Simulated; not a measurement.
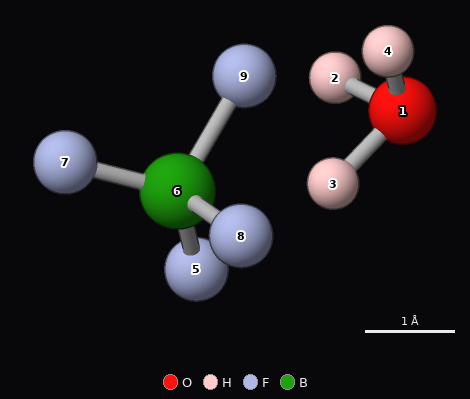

The structure as given in the input (ball-and-stick view, seen at a tilt; atoms are numbered from 1 in the order of the input). Bond lengths as drawn: B–F 1.36 to 1.55 Å and H–O 1.03 to 1.17 Å.

**BH3OF4: molecular dynamics (part 1 of 5)**

- system: BH3OF4
- method: UKS PBE-D4/STO-3G

It belongs to a series of runs on one base structure; here: dynamics from the start. Figures and captions count atoms from 1; the log counts them from 0 in places.

## What the program printed
```
Engine: dft, aarch64-unknown-linux-gnu
Functional definition: PBE
  parameter kappa = 0.804
  parameter beta = 0.06672455060314922
  exchange = pbe_x(kappa = kappa, mu = beta*pi^2/3)
  correlation = pbe_c(beta = beta)
501 factors; integrals over basis functions are off by at most 1.5e-5 eV
mean field evaluation 1: about -13435.2886 eV, gradient 1.2e1 eV
mean field evaluation 2: about -13434.3205 eV, gradient 2.0e1 eV
mean field evaluation 4: about -13436.3688 eV, gradient 8.9e-1 eV
mean field evaluation 8: about -13436.2840 eV, gradient 1.0e-2 eV
mean field -13436.28395274 eV, -493.7743278229 hartree, gradient 6.7e-6 eV, S^2 0.000000; 0 other end points of the search recorded, 0 dependent functions left out
the calculation of the forces begins
reference -13436.28396939 eV, -493.7743284346 hartree; 26, 26 occupied and 7, 7 virtual orbitals, 501 factors
md step     0: t =     0.00 fs  T =   177.8 K  F+E_penalty+E_count = -13436.40300306 eV  E_kin = 0.206816 eV  (24 SCF iters)
these checks for a lower state are left out or cut short: starts, cluster_reference, orbital_swaps, neighbouring_geometries, increment
501 factors; integrals over basis functions are off by at most 1.5e-5 eV
mean field evaluation 16: about -13436.3643 eV, gradient 5.1e-3 eV
mean field -13436.27500201 eV, -493.7739988895 hartree, gradient 2.3e-5 eV, S^2 0.000000; 0 other end points of the search recorded, 0 dependent functions left out
the calculation of the forces begins
reference -13436.27501859 eV, -493.7739994990 hartree; 26, 26 occupied and 7, 7 virtual orbitals, 501 factors
md step     1: t =     1.00 fs  T =   187.9 K  F+E_penalty+E_count = -13436.39402353 eV  E_kin = 0.218633 eV  (25 SCF iters, 3 dispersion substeps)
[... from here on the SCF iterations and repeated set-up lines of each step are left out, up to the last step ...]
md step     2: t =     2.00 fs  T =   173.6 K  F+E_penalty+E_count = -13436.37324246 eV  E_kin = 0.201911 eV  (25 SCF iters, 3 dispersion substeps)
md step     3: t =     3.00 fs  T =   141.2 K  F+E_penalty+E_count = -13436.35298505 eV  E_kin = 0.164280 eV  (26 SCF iters, 3 dispersion substeps)
md step     4: t =     4.00 fs  T =   130.8 K  F+E_penalty+E_count = -13436.33912671 eV  E_kin = 0.152169 eV  (27 SCF iters, 3 dispersion substeps)
md step     5: t =     5.00 fs  T =   124.6 K  F+E_penalty+E_count = -13436.32983608 eV  E_kin = 0.144928 eV  (27 SCF iters, 3 dispersion substeps)
md step     6: t =     6.00 fs  T =   102.3 K  F+E_penalty+E_count = -13436.31903284 eV  E_kin = 0.118953 eV  (27 SCF iters, 3 dispersion substeps)
md step     7: t =     7.00 fs  T =    91.1 K  F+E_penalty+E_count = -13436.30610360 eV  E_kin = 0.106011 eV  (28 SCF iters, 3 dispersion substeps)
md step     8: t =     8.00 fs  T =    80.1 K  F+E_penalty+E_count = -13436.29658707 eV  E_kin = 0.093176 eV  (27 SCF iters, 3 dispersion substeps)
md step     9: t =     9.00 fs  T =    81.4 K  F+E_penalty+E_count = -13436.29404013 eV  E_kin = 0.094640 eV  (27 SCF iters, 3 dispersion substeps)
md step    10: t =    10.00 fs  T =    99.0 K  F+E_penalty+E_count = -13436.29478801 eV  E_kin = 0.115197 eV  (28 SCF iters, 3 dispersion substeps)
md step    11: t =    11.00 fs  T =   100.0 K  F+E_penalty+E_count = -13436.29104068 eV  E_kin = 0.116279 eV  (27 SCF iters, 3 dispersion substeps)
md step    12: t =    12.00 fs  T =   102.5 K  F+E_penalty+E_count = -13436.27707066 eV  E_kin = 0.119285 eV  (28 SCF iters, 3 dispersion substeps)
md step    13: t =    13.00 fs  T =    76.0 K  F+E_penalty+E_count = -13436.25602325 eV  E_kin = 0.088382 eV  (28 SCF iters, 3 dispersion substeps)
md step    14: t =    14.00 fs  T =    68.0 K  F+E_penalty+E_count = -13436.23530112 eV  E_kin = 0.079157 eV  (28 SCF iters, 3 dispersion substeps)
md step    15: t =    15.00 fs  T =    59.8 K  F+E_penalty+E_count = -13436.22135637 eV  E_kin = 0.069580 eV  (27 SCF iters, 3 dispersion substeps)
md step    16: t =    16.00 fs  T =    66.0 K  F+E_penalty+E_count = -13436.21835201 eV  E_kin = 0.076727 eV  (27 SCF iters, 3 dispersion substeps)
md step    17: t =    17.00 fs  T =    81.7 K  F+E_penalty+E_count = -13436.22424617 eV  E_kin = 0.095077 eV  (25 SCF iters, 3 dispersion substeps)
md step    18: t =    18.00 fs  T =    92.1 K  F+E_penalty+E_count = -13436.23543556 eV  E_kin = 0.107157 eV  (27 SCF iters, 3 dispersion substeps)
md step    19: t =    19.00 fs  T =   120.1 K  F+E_penalty+E_count = -13436.25228976 eV  E_kin = 0.139770 eV  (28 SCF iters, 3 dispersion substeps)
md step    20: t =    20.00 fs  T =   139.4 K  F+E_penalty+E_count = -13436.27205648 eV  E_kin = 0.162223 eV  (27 SCF iters, 3 dispersion substeps)
md step    21: t =    21.00 fs  T =   146.0 K  F+E_penalty+E_count = -13436.28983893 eV  E_kin = 0.169873 eV  (27 SCF iters, 3 dispersion substeps)
md step    22: t =    22.00 fs  T =   148.1 K  F+E_penalty+E_count = -13436.30035258 eV  E_kin = 0.172304 eV  (25 SCF iters, 3 dispersion substeps)
md step    23: t =    23.00 fs  T =   145.3 K  F+E_penalty+E_count = -13436.29949917 eV  E_kin = 0.169053 eV  (25 SCF iters, 3 dispersion substeps)
md step    24: t =    24.00 fs  T =   138.8 K  F+E_penalty+E_count = -13436.28816602 eV  E_kin = 0.161462 eV  (26 SCF iters, 3 dispersion substeps)
md step    25: t =    25.00 fs  T =   124.7 K  F+E_penalty+E_count = -13436.27164839 eV  E_kin = 0.145039 eV  (25 SCF iters, 3 dispersion substeps)
md step    26: t =    26.00 fs  T =   120.3 K  F+E_penalty+E_count = -13436.25632310 eV  E_kin = 0.139984 eV  (26 SCF iters, 3 dispersion substeps)
md step    27: t =    27.00 fs  T =   118.4 K  F+E_penalty+E_count = -13436.24722576 eV  E_kin = 0.137757 eV  (25 SCF iters, 3 dispersion substeps)
md step    28: t =    28.00 fs  T =   123.2 K  F+E_penalty+E_count = -13436.24863529 eV  E_kin = 0.143271 eV  (25 SCF iters, 3 dispersion substeps)
md step    29: t =    29.00 fs  T =   131.0 K  F+E_penalty+E_count = -13436.25663000 eV  E_kin = 0.152421 eV  (26 SCF iters, 3 dispersion substeps)
md step    30: t =    30.00 fs  T =   146.0 K  F+E_penalty+E_count = -13436.26941624 eV  E_kin = 0.169840 eV  (26 SCF iters, 3 dispersion substeps)
md step    31: t =    31.00 fs  T =   154.8 K  F+E_penalty+E_count = -13436.28163450 eV  E_kin = 0.180112 eV  (25 SCF iters, 3 dispersion substeps)
md step    32: t =    32.00 fs  T =   169.2 K  F+E_penalty+E_count = -13436.28660035 eV  E_kin = 0.196894 eV  (26 SCF iters, 3 dispersion substeps)
md step    33: t =    33.00 fs  T =   158.5 K  F+E_penalty+E_count = -13436.28637637 eV  E_kin = 0.184350 eV  (26 SCF iters, 3 dispersion substeps)
md step    34: t =    34.00 fs  T =   163.1 K  F+E_penalty+E_count = -13436.28274181 eV  E_kin = 0.189786 eV  (26 SCF iters, 3 dispersion substeps)
md step    35: t =    35.00 fs  T =   152.1 K  F+E_penalty+E_count = -13436.27715747 eV  E_kin = 0.176911 eV  (26 SCF iters, 3 dispersion substeps)
md step    36: t =    36.00 fs  T =   149.1 K  F+E_penalty+E_count = -13436.27115837 eV  E_kin = 0.173400 eV  (25 SCF iters, 3 dispersion substeps)
md step    37: t =    37.00 fs  T =   140.4 K  F+E_penalty+E_count = -13436.26687819 eV  E_kin = 0.163281 eV  (25 SCF iters, 3 dispersion substeps)
md step    38: t =    38.00 fs  T =   153.9 K  F+E_penalty+E_count = -13436.26667209 eV  E_kin = 0.179037 eV  (26 SCF iters, 3 dispersion substeps)
md step    39: t =    39.00 fs  T =   159.7 K  F+E_penalty+E_count = -13436.26625445 eV  E_kin = 0.185733 eV  (26 SCF iters, 3 dispersion substeps)
md step    40: t =    40.00 fs  T =   172.4 K  F+E_penalty+E_count = -13436.26428349 eV  E_kin = 0.200557 eV  (26 SCF iters, 3 dispersion substeps)
md step    41: t =    41.00 fs  T =   185.8 K  F+E_penalty+E_count = -13436.25937963 eV  E_kin = 0.216105 eV  (26 SCF iters, 3 dispersion substeps)
md step    42: t =    42.00 fs  T =   196.0 K  F+E_penalty+E_count = -13436.25123531 eV  E_kin = 0.227974 eV  (26 SCF iters, 3 dispersion substeps)
md step    43: t =    43.00 fs  T =   208.3 K  F+E_penalty+E_count = -13436.24771684 eV  E_kin = 0.242303 eV  (26 SCF iters, 3 dispersion substeps)
md step    44: t =    44.00 fs  T =   189.1 K  F+E_penalty+E_count = -13436.25195116 eV  E_kin = 0.219950 eV  (26 SCF iters, 3 dispersion substeps)
md step    45: t =    45.00 fs  T =   200.0 K  F+E_penalty+E_count = -13436.26419217 eV  E_kin = 0.232716 eV  (26 SCF iters, 3 dispersion substeps)
md step    46: t =    46.00 fs  T =   213.9 K  F+E_penalty+E_count = -13436.27825704 eV  E_kin = 0.248890 eV  (27 SCF iters, 3 dispersion substeps)
md step    47: t =    47.00 fs  T =   203.0 K  F+E_penalty+E_count = -13436.28927701 eV  E_kin = 0.236112 eV  (26 SCF iters, 3 dispersion substeps)
md step    48: t =    48.00 fs  T =   212.9 K  F+E_penalty+E_count = -13436.29750467 eV  E_kin = 0.247652 eV  (28 SCF iters, 3 dispersion substeps)
md step    49: t =    49.00 fs  T =   218.4 K  F+E_penalty+E_count = -13436.29233082 eV  E_kin = 0.254060 eV  (28 SCF iters, 3 dispersion substeps)
md step    50: t =    50.00 fs  T =   217.9 K  F+E_penalty+E_count = -13436.26701535 eV  E_kin = 0.253484 eV  (28 SCF iters, 3 dispersion substeps)
md step    51: t =    51.00 fs  T =   197.2 K  F+E_penalty+E_count = -13436.23155626 eV  E_kin = 0.229437 eV  (28 SCF iters, 3 dispersion substeps)
md step    52: t =    52.00 fs  T =   167.0 K  F+E_penalty+E_count = -13436.20831810 eV  E_kin = 0.194226 eV  (28 SCF iters, 3 dispersion substeps)
md step    53: t =    53.00 fs  T =   171.8 K  F+E_penalty+E_count = -13436.20917788 eV  E_kin = 0.199896 eV  (27 SCF iters, 3 dispersion substeps)
md step    54: t =    54.00 fs  T =   183.5 K  F+E_penalty+E_count = -13436.22919276 eV  E_kin = 0.213445 eV  (26 SCF iters, 3 dispersion substeps)
md step    55: t =    55.00 fs  T =   191.4 K  F+E_penalty+E_count = -13436.25427749 eV  E_kin = 0.222645 eV  (28 SCF iters, 3 dispersion substeps)
md step    56: t =    56.00 fs  T =   202.0 K  F+E_penalty+E_count = -13436.27256178 eV  E_kin = 0.234995 eV  (24 SCF iters, 3 dispersion substeps)
md step    57: t =    57.00 fs  T =   229.8 K  F+E_penalty+E_count = -13436.27315057 eV  E_kin = 0.267320 eV  (28 SCF iters, 3 dispersion substeps)
md step    58: t =    58.00 fs  T =   217.5 K  F+E_penalty+E_count = -13436.24655200 eV  E_kin = 0.253018 eV  (27 SCF iters, 3 dispersion substeps)
md step    59: t =    59.00 fs  T =   185.9 K  F+E_penalty+E_count = -13436.20856578 eV  E_kin = 0.216258 eV  (28 SCF iters, 3 dispersion substeps)
md step    60: t =    60.00 fs  T =   178.0 K  F+E_penalty+E_count = -13436.18389322 eV  E_kin = 0.207050 eV  (28 SCF iters, 3 dispersion substeps)
md step    61: t =    61.00 fs  T =   172.7 K  F+E_penalty+E_count = -13436.17526195 eV  E_kin = 0.200897 eV  (27 SCF iters, 3 dispersion substeps)
md step    62: t =    62.00 fs  T =   179.0 K  F+E_penalty+E_count = -13436.16754111 eV  E_kin = 0.208229 eV  (27 SCF iters, 3 dispersion substeps)
md step    63: t =    63.00 fs  T =   192.0 K  F+E_penalty+E_count = -13436.15497010 eV  E_kin = 0.223411 eV  (25 SCF iters, 3 dispersion substeps)
md step    64: t =    64.00 fs  T =   164.9 K  F+E_penalty+E_count = -13436.14918204 eV  E_kin = 0.191798 eV  (28 SCF iters, 3 dispersion substeps)
md step    65: t =    65.00 fs  T =   156.3 K  F+E_penalty+E_count = -13436.16104117 eV  E_kin = 0.181776 eV  (28 SCF iters, 3 dispersion substeps)
md step    66: t =    66.00 fs  T =   174.9 K  F+E_penalty+E_count = -13436.18650353 eV  E_kin = 0.203483 eV  (26 SCF iters, 3 dispersion substeps)
md step    67: t =    67.00 fs  T =   191.5 K  F+E_penalty+E_count = -13436.21884382 eV  E_kin = 0.222768 eV  (27 SCF iters, 3 dispersion substeps)
md step    68: t =    68.00 fs  T =   217.8 K  F+E_penalty+E_count = -13436.24736248 eV  E_kin = 0.253327 eV  (26 SCF iters, 3 dispersion substeps)
md step    69: t =    69.00 fs  T =   208.5 K  F+E_penalty+E_count = -13436.26514522 eV  E_kin = 0.242607 eV  (25 SCF iters, 3 dispersion substeps)
md step    70: t =    70.00 fs  T =   198.4 K  F+E_penalty+E_count = -13436.26539414 eV  E_kin = 0.230848 eV  (25 SCF iters, 3 dispersion substeps)
md step    71: t =    71.00 fs  T =   183.9 K  F+E_penalty+E_count = -13436.23855277 eV  E_kin = 0.213939 eV  (26 SCF iters, 3 dispersion substeps)
md step    72: t =    72.00 fs  T =   144.6 K  F+E_penalty+E_count = -13436.18984164 eV  E_kin = 0.168191 eV  (26 SCF iters, 3 dispersion substeps)
md step    73: t =    73.00 fs  T =   113.9 K  F+E_penalty+E_count = -13436.15082223 eV  E_kin = 0.132559 eV  (26 SCF iters, 3 dispersion substeps)
md step    74: t =    74.00 fs  T =   121.3 K  F+E_penalty+E_count = -13436.15704808 eV  E_kin = 0.141076 eV  (26 SCF iters, 3 dispersion substeps)
md step    75: t =    75.00 fs  T =   163.5 K  F+E_penalty+E_count = -13436.19228964 eV  E_kin = 0.190218 eV  (25 SCF iters, 3 dispersion substeps)
md step    76: t =    76.00 fs  T =   184.0 K  F+E_penalty+E_count = -13436.22046808 eV  E_kin = 0.214058 eV  (26 SCF iters, 3 dispersion substeps)
md step    77: t =    77.00 fs  T =   196.4 K  F+E_penalty+E_count = -13436.24415332 eV  E_kin = 0.228514 eV  (25 SCF iters, 3 dispersion substeps)
md step    78: t =    78.00 fs  T =   215.9 K  F+E_penalty+E_count = -13436.27605868 eV  E_kin = 0.251136 eV  (24 SCF iters, 3 dispersion substeps)
md step    79: t =    79.00 fs  T =   216.0 K  F+E_penalty+E_count = -13436.30261714 eV  E_kin = 0.251247 eV  (26 SCF iters, 3 dispersion substeps)
md step    80: t =    80.00 fs  T =   236.0 K  F+E_penalty+E_count = -13436.30876697 eV  E_kin = 0.274551 eV  (26 SCF iters, 3 dispersion substeps)
md step    81: t =    81.00 fs  T =   216.7 K  F+E_penalty+E_count = -13436.29513821 eV  E_kin = 0.252096 eV  (26 SCF iters, 3 dispersion substeps)
md step    82: t =    82.00 fs  T =   204.4 K  F+E_penalty+E_count = -13436.27508068 eV  E_kin = 0.237763 eV  (25 SCF iters, 3 dispersion substeps)
md step    83: t =    83.00 fs  T =   197.6 K  F+E_penalty+E_count = -13436.26261797 eV  E_kin = 0.229934 eV  (25 SCF iters, 3 dispersion substeps)
md step    84: t =    84.00 fs  T =   186.7 K  F+E_penalty+E_count = -13436.24958234 eV  E_kin = 0.217194 eV  (27 SCF iters, 3 dispersion substeps)
md step    85: t =    85.00 fs  T =   177.7 K  F+E_penalty+E_count = -13436.22641529 eV  E_kin = 0.206671 eV  (27 SCF iters, 3 dispersion substeps)
md step    86: t =    86.00 fs  T =   163.1 K  F+E_penalty+E_count = -13436.20855267 eV  E_kin = 0.189784 eV  (26 SCF iters, 3 dispersion substeps)
md step    87: t =    87.00 fs  T =   164.2 K  F+E_penalty+E_count = -13436.21347008 eV  E_kin = 0.190965 eV  (25 SCF iters, 3 dispersion substeps)
md step    88: t =    88.00 fs  T =   170.3 K  F+E_penalty+E_count = -13436.22631887 eV  E_kin = 0.198173 eV  (26 SCF iters, 3 dispersion substeps)
md step    89: t =    89.00 fs  T =   167.0 K  F+E_penalty+E_count = -13436.22460658 eV  E_kin = 0.194248 eV  (26 SCF iters, 3 dispersion substeps)
md step    90: t =    90.00 fs  T =   171.8 K  F+E_penalty+E_count = -13436.21938456 eV  E_kin = 0.199894 eV  (28 SCF iters, 3 dispersion substeps)
md step    91: t =    91.00 fs  T =   186.0 K  F+E_penalty+E_count = -13436.22167019 eV  E_kin = 0.216418 eV  (27 SCF iters, 3 dispersion substeps)
md step    92: t =    92.00 fs  T =   183.7 K  F+E_penalty+E_count = -13436.22465783 eV  E_kin = 0.213745 eV  (26 SCF iters, 3 dispersion substeps)
md step    93: t =    93.00 fs  T =   180.8 K  F+E_penalty+E_count = -13436.21910844 eV  E_kin = 0.210377 eV  (27 SCF iters, 3 dispersion substeps)
md step    94: t =    94.00 fs  T =   166.0 K  F+E_penalty+E_count = -13436.20370975 eV  E_kin = 0.193126 eV  (26 SCF iters, 3 dispersion substeps)
md step    95: t =    95.00 fs  T =   148.1 K  F+E_penalty+E_count = -13436.19152564 eV  E_kin = 0.172254 eV  (26 SCF iters, 3 dispersion substeps)
md step    96: t =    96.00 fs  T =   143.7 K  F+E_penalty+E_count = -13436.19069345 eV  E_kin = 0.167184 eV  (28 SCF iters, 3 dispersion substeps)
md step    97: t =    97.00 fs  T =   142.2 K  F+E_penalty+E_count = -13436.19142589 eV  E_kin = 0.165384 eV  (27 SCF iters, 3 dispersion substeps)
md step    98: t =    98.00 fs  T =   147.1 K  F+E_penalty+E_count = -13436.18578999 eV  E_kin = 0.171135 eV  (27 SCF iters, 3 dispersion substeps)
md step    99: t =    99.00 fs  T =   153.1 K  F+E_penalty+E_count = -13436.17870742 eV  E_kin = 0.178142 eV  (27 SCF iters, 3 dispersion substeps)
md step   100: t =   100.00 fs  T =   154.7 K  F+E_penalty+E_count = -13436.18272865 eV  E_kin = 0.179995 eV  (27 SCF iters, 3 dispersion substeps)
md step   101: t =   101.00 fs  T =   166.9 K  F+E_penalty+E_count = -13436.20442936 eV  E_kin = 0.194117 eV  (27 SCF iters, 3 dispersion substeps)
md step   102: t =   102.00 fs  T =   191.2 K  F+E_penalty+E_count = -13436.23110251 eV  E_kin = 0.222421 eV  (26 SCF iters, 3 dispersion substeps)
md step   103: t =   103.00 fs  T =   212.6 K  F+E_penalty+E_count = -13436.25074362 eV  E_kin = 0.247292 eV  (28 SCF iters, 3 dispersion substeps)
md step   104: t =   104.00 fs  T =   217.1 K  F+E_penalty+E_count = -13436.26596120 eV  E_kin = 0.252550 eV  (28 SCF iters, 3 dispersion substeps)
md step   105: t =   105.00 fs  T =   221.2 K  F+E_penalty+E_count = -13436.26876059 eV  E_kin = 0.257311 eV  (27 SCF iters, 3 dispersion substeps)
md step   106: t =   106.00 fs  T =   192.4 K  F+E_penalty+E_count = -13436.24327766 eV  E_kin = 0.223807 eV  (27 SCF iters, 3 dispersion substeps)
md step   107: t =   107.00 fs  T =   168.5 K  F+E_penalty+E_count = -13436.20241014 eV  E_kin = 0.196046 eV  (26 SCF iters, 3 dispersion substeps)
md step   108: t =   108.00 fs  T =   159.9 K  F+E_penalty+E_count = -13436.17893908 eV  E_kin = 0.186018 eV  (26 SCF iters, 3 dispersion substeps)
md step   109: t =   109.00 fs  T =   156.8 K  F+E_penalty+E_count = -13436.18084968 eV  E_kin = 0.182354 eV  (28 SCF iters, 3 dispersion substeps)
md step   110: t =   110.00 fs  T =   180.0 K  F+E_penalty+E_count = -13436.19814922 eV  E_kin = 0.209367 eV  (28 SCF iters, 3 dispersion substeps)
md step   111: t =   111.00 fs  T =   184.4 K  F+E_penalty+E_count = -13436.20128031 eV  E_kin = 0.214578 eV  (26 SCF iters, 3 dispersion substeps)
md step   112: t =   112.00 fs  T =   156.2 K  F+E_penalty+E_count = -13436.18412951 eV  E_kin = 0.181751 eV  (25 SCF iters, 3 dispersion substeps)
md step   113: t =   113.00 fs  T =   164.3 K  F+E_penalty+E_count = -13436.18074074 eV  E_kin = 0.191160 eV  (26 SCF iters, 3 dispersion substeps)
md step   114: t =   114.00 fs  T =   176.9 K  F+E_penalty+E_count = -13436.20538981 eV  E_kin = 0.205787 eV  (26 SCF iters, 3 dispersion substeps)
md step   115: t =   115.00 fs  T =   216.3 K  F+E_penalty+E_count = -13436.22662578 eV  E_kin = 0.251688 eV  (26 SCF iters, 3 dispersion substeps)
md step   116: t =   116.00 fs  T =   197.5 K  F+E_penalty+E_count = -13436.20943809 eV  E_kin = 0.229789 eV  (27 SCF iters, 3 dispersion substeps)
```

Cost: the PBE-D4/STO-3G dynamics run behind this (9 atoms in its input) took 12 min of wall time on one thread of Arm Neoverse N1, with a peak memory of 0.11 GiB. Command: `dft run input.yaml --threads 1 --pin off --max-ram 2048MiB --backend cpu --events-out ev --progress --plain --runs-dir out`. The host was shared with other jobs. The program was a development build.
